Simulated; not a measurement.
CH6O2Sn: nudged elastic band

- system: CH6O2Sn
- method: RKS PBE0-D4/def2-SVP

It belongs to a series of runs on one base structure; here: band between the two ends. Figures and captions count atoms from 1; the log counts them from 0 in places.

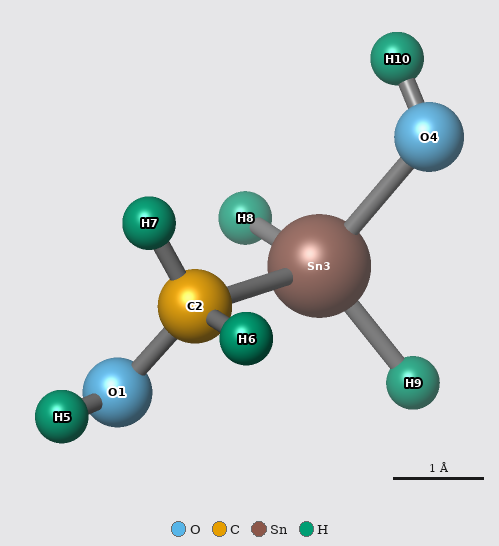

Figure 1. The structure as given in the input (ball-and-stick view, seen at a tilt; atoms are numbered from 1 in the order of the input). Sticks mark near contacts. Bond lengths as drawn: C–H 1.11 Å, C–O 1.40 Å, C–Sn 2.17 Å, H–O 0.96 Å, H–Sn 1.71 to 1.72 Å and O–Sn 2.00 Å.

Input file:
```yaml
crystal:
  periodic: [false, false, false]
  atoms:
    - { symbol: O, position_ang: [-2.037052, 0.286586, -0.14106] }
    - { symbol: C, position_ang: [-0.727448, 0.739011, -0.373546] }
    - { symbol: Sn, position_ang: [0.555879, -0.725996, 0.572888] }
    - { symbol: O, position_ang: [2.459729, -0.238838, 0.21922] }
    - { symbol: H, position_ang: [-2.659039, 0.922976, -0.50946] }
    - { symbol: H, position_ang: [-0.51826, 1.727584, 0.078243] }
    - { symbol: H, position_ang: [-0.470256, 0.803411, -1.448741] }
    - { symbol: H, position_ang: [0.259502, -2.297327, -0.058448] }
    - { symbol: H, position_ang: [0.438461, -0.668766, 2.277404] }
    - { symbol: H, position_ang: [2.781484, -0.59974, -0.613699] }
basis:
  gaussian: { orbitals: def2-SVP }
hamiltonian:
  xc: pbe0
  dispersion: d4
neb:
  order_check: false
  images: 5
  f_tol: 0.03
  max_iterations: 60
  final_atoms:
    - { symbol: O, position_ang: [-2.24759995, 0.45912548, -0.08281104] }
    - { symbol: C, position_ang: [-0.89528574, 0.61516618, -0.47510968] }
    - { symbol: Sn, position_ang: [-0.17919838, -1.43969088, 0.01587873] }
    - { symbol: O, position_ang: [2.13976969, -0.61764429, -0.10078704] }
    - { symbol: H, position_ang: [-2.71713794, 1.29082874, -0.20494074] }
    - { symbol: H, position_ang: [-0.37424348, 1.40724912, 0.09608582] }
    - { symbol: H, position_ang: [-0.7923632, 0.84678227, -1.55319372] }
    - { symbol: H, position_ang: [2.29961519, -0.28034891, 0.79012001] }
    - { symbol: H, position_ang: [0.07116201, -1.00230601, 1.74280431] }
    - { symbol: H, position_ang: [2.77828181, -1.33026068, -0.22524565] }
  initial_path:
    images:
      - { positions_ang: [[-2.037052, 0.286586, -0.14106], [-0.727448, 0.739011, -0.373546], [0.555879, -0.725996, 0.572888], [2.459729, -0.238838, 0.21922], [-2.659039, 0.922976, -0.50946], [-0.51826, 1.727584, 0.078243], [-0.470256, 0.803411, -1.448741], [0.259502, -2.297327, -0.058448], [0.438461, -0.668766, 2.277404], [2.781484, -0.59974, -0.613699]] }
      - { positions_ang: [[-2.05319474, 0.32959325, -0.12876985], [-0.74260152, 0.71103084, -0.37413781], [0.47654709, -0.79554713, 0.54831383], [2.42409849, -0.38317449, 0.19209797], [-2.63882157, 1.02197015, -0.5266278], [-0.487215, 1.69703101, 0.07314495], [-0.49937252, 0.75446222, -1.45477368], [0.65056233, -2.03912685, 0.075469], [0.32167208, -0.75691486, 2.27999461], [2.63132536, -0.59042313, -0.68191023]] }
      - { positions_ang: [[-2.06933749, 0.37260049, -0.1164797], [-0.75775504, 0.68305067, -0.37472962], [0.39721518, -0.86509825, 0.52373966], [2.38846798, -0.52751097, 0.16497595], [-2.61860414, 1.1209643, -0.5437956], [-0.45616999, 1.66647802, 0.06804691], [-0.52848905, 0.70551344, -1.46080635], [1.04162265, -1.7809267, 0.209386], [0.20488317, -0.84506372, 2.28258522], [2.48116672, -0.58110627, -0.75012146]] }
      - { positions_ang: [[-2.08548023, 0.41560774, -0.10418955], [-0.77290856, 0.65507051, -0.37532142], [0.31788328, -0.93464938, 0.49916549], [2.35283747, -0.67184746, 0.13785392], [-2.5983867, 1.21995845, -0.5609634], [-0.42512499, 1.63592502, 0.06294886], [-0.55760557, 0.65656466, -1.46683903], [1.43268298, -1.52272656, 0.343303], [0.08809425, -0.93321258, 2.28517583], [2.33100808, -0.5717894, -0.81833269]] }
      - { positions_ang: [[-2.13952014, 0.43011365, -0.09706338], [-0.81370095, 0.64176906, -0.40858418], [0.15218939, -1.10299654, 0.3380699], [2.28181487, -0.65377974, 0.05830693], [-2.63797045, 1.24358188, -0.44228918], [-0.40816449, 1.55969972, 0.07399451], [-0.63585811, 0.71997053, -1.49562392], [1.72166038, -1.10860067, 0.492242], [0.08245017, -0.95624372, 2.10438532], [2.48009932, -0.82461316, -0.62063701]] }
      - { positions_ang: [[-2.19356005, 0.44461956, -0.08993721], [-0.85449334, 0.62846762, -0.44184693], [-0.0135045, -1.27134371, 0.17697432], [2.21079228, -0.63571202, -0.02124006], [-2.67755419, 1.26720531, -0.32361496], [-0.39120398, 1.48347442, 0.08504017], [-0.71411066, 0.7833764, -1.52440882], [2.01063779, -0.69447479, 0.64118101], [0.07680609, -0.97927486, 1.92359481], [2.62919056, -1.07743692, -0.42294133]] }
      - { positions_ang: [[-2.24759995, 0.45912548, -0.08281104], [-0.89528574, 0.61516618, -0.47510968], [-0.17919838, -1.43969088, 0.01587873], [2.13976969, -0.61764429, -0.10078704], [-2.71713794, 1.29082874, -0.20494074], [-0.37424348, 1.40724912, 0.09608582], [-0.7923632, 0.84678227, -1.55319372], [2.29961519, -0.28034891, 0.79012001], [0.07116201, -1.00230601, 1.74280431], [2.77828181, -1.33026068, -0.22524565]] }
```

Run on 2 threads of AMD EPYC (Zen 5), 16 GiB of memory available, shared host.

Command:
```bash
dft run input.yaml --threads 2 --pin off --max-ram 3072MiB --backend cpu --events-out ev --progress --plain --runs-dir out
```

What the program printed:
```
Engine: dft, x86_64-unknown-linux-gnu
Functional definition: PBE0
  parameter a = 0.25
  parameter kappa = 0.804
  parameter beta = 0.06672455060314922
  exchange = (1 - a)*pbe_x(kappa = kappa, mu = beta*pi^2/3) + a*exact_x
  correlation = pbe_c(beta = beta)
1138 factors; integrals over basis functions are off by at most 3.6e-4 eV
mean field evaluation 1: about -11041.8685 eV, gradient 6.4e1 eV
mean field evaluation 2: about -11025.7241 eV, gradient 1.1e2 eV
mean field evaluation 4: about -11049.6264 eV, gradient 6.0e0 eV
mean field evaluation 8: about -11049.7302 eV, gradient 8.2e-2 eV
mean field -11049.73016703 eV, -406.0700938623 hartree, gradient 8.4e-5 eV, S^2 0.000000; 0 other end points of the search recorded, 0 dependent functions left out
the calculation of the forces begins
reference -11049.73019672 eV, -406.0700949533 hartree; 25, 25 occupied and 73, 73 virtual orbitals, 1138 factors
1141 factors; integrals over basis functions are off by at most 1.2e-3 eV
mean field evaluation 16: about -11042.4254 eV, gradient 5.9e1 eV
mean field -11049.56092134 eV, -406.0638741978 hartree, gradient 5.5e-5 eV, S^2 0.000000; 0 other end points of the search recorded, 0 dependent functions left out
[... from here on the field's lines of each further geometry are left out, up to the last ...]
NEB iter   1: max|band force component| = 3.588e1 eV/Å  barrier→ = 7.3555 eV  barrier← = 7.1952 eV  Δτ_max = 0.2000 Å  (183 SCF iters)
NEB iter   2: max|band force component| = 8.600e0 eV/Å  barrier→ = 2.9506 eV  barrier← = 2.7903 eV  Δτ_max = 0.2000 Å  (172 SCF iters)
NEB iter   3: max|band force component| = 4.425e0 eV/Å  barrier→ = 2.3272 eV  barrier← = 2.1669 eV  Δτ_max = 0.1990 Å  (157 SCF iters)
NEB iter   4: max|band force component| = 1.759e0 eV/Å  barrier→ = 1.8175 eV  barrier← = 1.6572 eV  Δτ_max = 0.1952 Å  (151 SCF iters)
NEB iter   5: max|band force component| = 8.590e-1 eV/Å  barrier→ = 1.2886 eV  barrier← = 1.1283 eV  Δτ_max = 0.2000 Å  (147 SCF iters)
NEB iter   6: max|band force component| = 3.820e0 eV/Å  barrier→ = 1.2984 eV  barrier← = 1.1381 eV  Δτ_max = 0.0998 Å  (149 SCF iters)
NEB iter   7: max|band force component| = 2.894e0 eV/Å  barrier→ = 1.0983 eV  barrier← = 0.9380 eV  Δτ_max = 0.1011 Å  (145 SCF iters)
NEB iter   8: max|band force component| = 1.304e0 eV/Å  barrier→ = 0.9926 eV  barrier← = 0.8323 eV  CI = image 2  Δτ_max = 0.2000 Å  (146 SCF iters)
NEB iter   9: max|band force component| = 1.780e0 eV/Å  barrier→ = 1.5093 eV  barrier← = 1.3490 eV  CI = image 2  Δτ_max = 0.1962 Å  (154 SCF iters)
NEB iter  10: max|band force component| = 1.486e0 eV/Å  barrier→ = 1.7945 eV  barrier← = 1.6342 eV  CI = image 2  Δτ_max = 0.1915 Å  (152 SCF iters)
NEB iter  11: max|band force component| = 1.057e0 eV/Å  barrier→ = 2.0171 eV  barrier← = 1.8568 eV  CI = image 2  Δτ_max = 0.2000 Å  (151 SCF iters)
NEB iter  12: max|band force component| = 7.373e-1 eV/Å  barrier→ = 2.1660 eV  barrier← = 2.0057 eV  CI = image 2  Δτ_max = 0.2000 Å  (154 SCF iters)
NEB iter  13: max|band force component| = 3.336e-1 eV/Å  barrier→ = 2.0678 eV  barrier← = 1.9075 eV  CI = image 2  Δτ_max = 0.1082 Å  (144 SCF iters)
NEB iter  14: max|band force component| = 1.683e-1 eV/Å  barrier→ = 2.0421 eV  barrier← = 1.8818 eV  CI = image 2  Δτ_max = 0.0861 Å  (147 SCF iters)
NEB iter  15: max|band force component| = 1.099e-1 eV/Å  barrier→ = 2.0338 eV  barrier← = 1.8735 eV  CI = image 2  Δτ_max = 0.0870 Å  (147 SCF iters)
NEB iter  16: max|band force component| = 1.305e-1 eV/Å  barrier→ = 2.0291 eV  barrier← = 1.8689 eV  CI = image 2  Δτ_max = 0.0334 Å  (145 SCF iters)
NEB iter  17: max|band force component| = 7.047e-2 eV/Å  barrier→ = 2.0280 eV  barrier← = 1.8677 eV  CI = image 2  Δτ_max = 0.0360 Å  (150 SCF iters)
NEB iter  18: max|band force component| = 3.103e-2 eV/Å  barrier→ = 2.0275 eV  barrier← = 1.8673 eV  CI = image 2  Δτ_max = 0.0055 Å  (150 SCF iters)
the calculation of the forces begins
reference -11049.52996855 eV, -406.0627367038 hartree; 25, 25 occupied and 73, 73 virtual orbitals, 1140 factors
1138 factors; integrals over basis functions are off by at most 1.1e-3 eV
mean field -11047.70553150 eV, -405.9956898787 hartree, gradient 2.3e-5 eV, S^2 0.000000; 1 other end points of the search recorded, 0 dependent functions left out
the calculation of the forces begins
reference -11047.70556054 eV, -405.9956909461 hartree; 25, 25 occupied and 73, 73 virtual orbitals, 1138 factors
NEB iter  19: max|band force component| = 2.555e-2 eV/Å  barrier→ = 2.0274 eV  barrier← = 1.8672 eV  CI = image 2  Δτ_max = 0.0000 Å  (248 SCF iters)
```

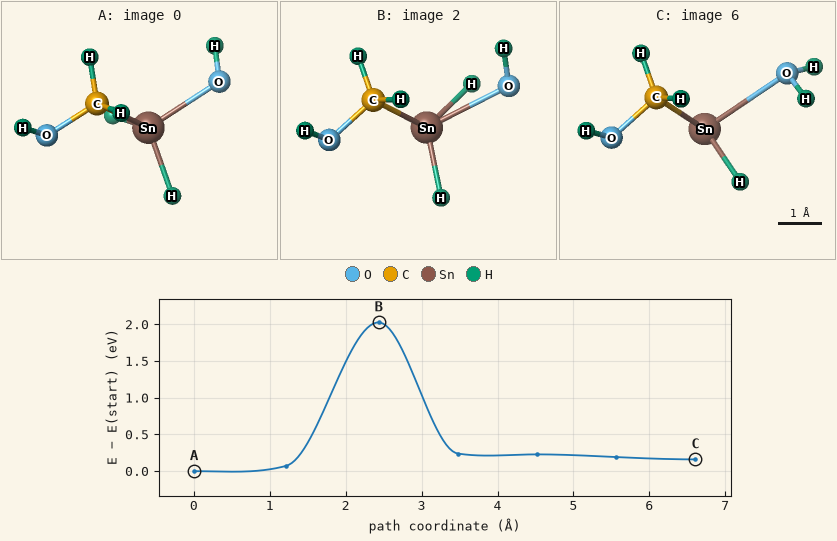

Figure 2. Images of the last band (counted from 0; ball-and-stick, seen at a tilt) above the energy along the path; the line is a cubic interpolation that uses the forces. The highest image is number 2, 2.027 eV above the start and 1.867 eV above the end (the climbing image); the end lies 0.160 eV above the start. The path is 6.61 Å long. The band converged in 19 iterations.

```
Total energy: -11047.84765722 eV, -406.0009129026 hartree
Atom 0 at    -2.110878     0.625157     0.051350 Å, force    -0.001656    -0.008286    -0.002050 eV/Å
Atom 1 at    -0.805344     0.608834    -0.462523 Å, force     0.003317     0.007476     0.009970 eV/Å
Atom 2 at     0.203582    -1.039754     0.559962 Å, force    -0.003242     0.001153    -0.000873 eV/Å
Atom 3 at     2.347558    -0.658575     0.332980 Å, force    -0.000885    -0.004930     0.002081 eV/Å
Atom 4 at    -2.596036     1.356713    -0.344941 Å, force     0.001007     0.006725     0.000250 eV/Å
Atom 5 at    -0.230187     1.529152    -0.232924 Å, force    -0.000682    -0.001703    -0.003936 eV/Å
Atom 6 at    -0.769594     0.451439    -1.557367 Å, force    -0.001133    -0.004748    -0.002213 eV/Å
Atom 7 at     1.594336    -1.937375    -0.048258 Å, force     0.004598     0.004458     0.001029 eV/Å
Atom 8 at    -0.080413    -0.727174     2.234782 Å, force    -0.000717    -0.001173    -0.000960 eV/Å
Atom 9 at     2.529977    -0.259517    -0.530260 Å, force    -0.000606     0.001028    -0.003296 eV/Å
Dipole moment:    -0.267366     0.326877    -0.524613 e Å
this run last wrote the band of iteration 19 to [file]
```

The last band as extended XYZ (Å, eV, eV/Å):
```
10
Properties=species:S:1:pos:R:3:forces:R:3 image=0 energy=-11049.87508
O    -2.0371    0.2866   -0.1411   -0.0036  -0.0014   0.0009
C    -0.7274    0.7390   -0.3735    0.0064   0.0041  -0.0040
Sn    0.5559   -0.7260    0.5729   -0.0016  -0.0080   0.0068
O     2.4597   -0.2388    0.2192    0.0125   0.0042  -0.0016
H    -2.6590    0.9230   -0.5095   -0.0035  -0.0002   0.0003
H    -0.5183    1.7276    0.0782   -0.0009  -0.0009  -0.0016
H    -0.4703    0.8034   -1.4487   -0.0029   0.0020   0.0002
H     0.2595   -2.2973   -0.0584   -0.0028  -0.0003  -0.0033
H     0.4385   -0.6688    2.2774   -0.0018   0.0016   0.0015
H     2.7815   -0.5997   -0.6137   -0.0020  -0.0010   0.0009
10
Properties=species:S:1:pos:R:3:forces:R:3 image=1 energy=-11049.80233
O    -2.0342    0.5708    0.1118    0.0185  -0.0386   0.0041
C    -0.7615    0.6053   -0.4758    0.0246  -0.0007  -0.0108
Sn    0.5100   -0.8356    0.5402    0.1107   0.0740  -0.0123
O     2.3774   -0.1388    0.4102    0.0177   0.2110   0.0519
H    -2.5580    1.2950   -0.2490    0.0108  -0.0361   0.0162
H    -0.2379    1.5703   -0.3274   -0.0109   0.0157  -0.0320
H    -0.7777    0.4007   -1.5638    0.0104  -0.0191  -0.0073
H     0.7276   -2.3782   -0.1702   -0.3158  -0.1547  -0.0396
H     0.1214   -0.8405    2.2043    0.0569  -0.0546  -0.0167
H     2.7159   -0.3001   -0.4775    0.0771   0.0032   0.0466
10
Properties=species:S:1:pos:R:3:forces:R:3 image=2 energy=-11047.84763
O    -2.1109    0.6252    0.0513   -0.0017  -0.0083  -0.0021
C    -0.8053    0.6088   -0.4625    0.0033   0.0075   0.0100
Sn    0.2036   -1.0398    0.5600   -0.0032   0.0012  -0.0009
O     2.3476   -0.6586    0.3330   -0.0009  -0.0049   0.0021
H    -2.5960    1.3567   -0.3449    0.0010   0.0067   0.0003
H    -0.2302    1.5292   -0.2329   -0.0007  -0.0017  -0.0039
H    -0.7696    0.4514   -1.5574   -0.0011  -0.0047  -0.0022
H     1.5943   -1.9374   -0.0483    0.0046   0.0045   0.0010
H    -0.0804   -0.7272    2.2348   -0.0007  -0.0012  -0.0010
H     2.5300   -0.2595   -0.5303   -0.0006   0.0010  -0.0033
10
Properties=species:S:1:pos:R:3:forces:R:3 image=3 energy=-11049.63484
O    -2.1460    0.5914   -0.0243   -0.0139  -0.0077   0.0091
C    -0.7882    0.6057   -0.4283    0.0026   0.0033  -0.0039
Sn   -0.2345   -1.2986    0.6072   -0.1089  -0.0606   0.0216
O     2.1696   -0.9179    0.2472   -0.0435  -0.0962  -0.0348
H    -2.6095    1.3553   -0.3821    0.0064   0.0160  -0.0128
H    -0.2495    1.5083   -0.0810    0.0056   0.0005   0.0292
H    -0.6815    0.5426   -1.5298    0.0104   0.0031   0.0055
H     2.3312   -1.7263   -0.2567    0.1686   0.0690  -0.0330
H    -0.1043   -0.5217    2.1970    0.0091   0.0807   0.0004
H     2.3958   -0.1899   -0.3466   -0.0365  -0.0081   0.0186
10
Properties=species:S:1:pos:R:3:forces:R:3 image=4 energy=-11049.64617
O    -2.2176    0.4965   -0.2725   -0.0013   0.0010  -0.0015
C    -0.8120    0.6141   -0.4141    0.0053   0.0003  -0.0015
Sn   -0.2656   -1.3622    0.4759    0.0015   0.0026   0.0002
O     2.1134   -0.7130    0.1970   -0.0088   0.0053   0.0078
H    -2.6334    1.3467   -0.4488    0.0000  -0.0005   0.0029
H    -0.3959    1.4607    0.1624   -0.0020  -0.0011  -0.0002
H    -0.5075    0.7349   -1.4737   -0.0017  -0.0009   0.0007
H     2.6988   -1.4559    0.3899    0.0024   0.0002  -0.0056
H    -0.1707   -0.6713    2.1179   -0.0010  -0.0008  -0.0009
H     2.2734   -0.5015   -0.7313    0.0056  -0.0061  -0.0019
10
Properties=species:S:1:pos:R:3:forces:R:3 image=5 energy=-11049.68276
O    -2.2903    0.4620   -0.2508   -0.0061   0.0033   0.0024
C    -0.8937    0.6296   -0.4185    0.0019   0.0023   0.0017
Sn   -0.2135   -1.3826    0.2577    0.0012   0.0011  -0.0121
O     2.1155   -0.6116    0.0403   -0.0181   0.0127  -0.0112
H    -2.7387    1.2923   -0.4413   -0.0041   0.0028   0.0043
H    -0.4827    1.4443    0.2060   -0.0012  -0.0006   0.0011
H    -0.6150    0.8307   -1.4721   -0.0083   0.0049   0.0000
H     2.6192   -0.8505    0.8281    0.0012   0.0216   0.0151
H     0.0043   -0.8445    1.9538    0.0098  -0.0083  -0.0085
H     2.5778   -1.0208   -0.7005    0.0237  -0.0398   0.0073
10
Properties=species:S:1:pos:R:3:forces:R:3 image=6 energy=-11049.71480
O    -2.2476    0.4591   -0.0828    0.0081   0.0141   0.0004
C    -0.8953    0.6152   -0.4751   -0.0017   0.0000   0.0023
Sn   -0.1792   -1.4397    0.0159    0.0031   0.0023  -0.0001
O     2.1398   -0.6176   -0.1008   -0.0021   0.0014  -0.0031
H    -2.7171    1.2908   -0.2049   -0.0065  -0.0084  -0.0007
H    -0.3742    1.4072    0.0961   -0.0001  -0.0052  -0.0025
H    -0.7924    0.8468   -1.5532   -0.0007  -0.0008   0.0017
H     2.2996   -0.2803    0.7901    0.0007  -0.0001   0.0015
H     0.0712   -1.0023    1.7428   -0.0035  -0.0011   0.0001
H     2.7783   -1.3303   -0.2252    0.0028  -0.0022   0.0004
```

Summary:

- outcome: converged
- highest image above the start: 2.027 eV
- highest image above the end: 1.867 eV
- wall time: 96 s (CPU time 3.1 min)
- peak memory: 0.23 GiB

Notes:

Whether the highest image is a saddle point, and of what order, was not checked.
